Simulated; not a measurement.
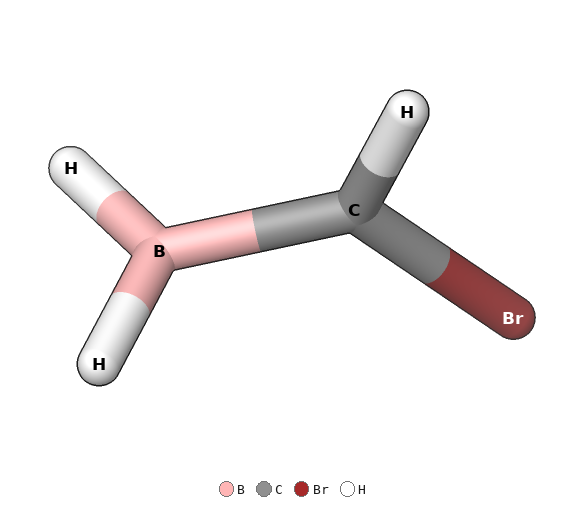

The picture shows a molecular structure as a stick model. Every bond is drawn as one stick, whatever its order.

State: charge +1, singlet. The geometry was computed by an optimisation with PBE0-D4/def2-TZVP. No frequency run is at hand to confirm it as a minimum.

Identify the structure.

Formula CH3BBr(+). Its SMILES string is `B[CH+]Br`. It has no ring. Among its groups: C–Br bond, B–H bond. The point group is Cs. Coordination: 1 B trigonal planar; 1 C trigonal planar.

Time and hardware: the PBE0-D4/def2-TZVP relaxation behind this (6 atoms in its input) took 26 s on 2 threads of Arm Neoverse V1. The host was shared, and the program was a development build.
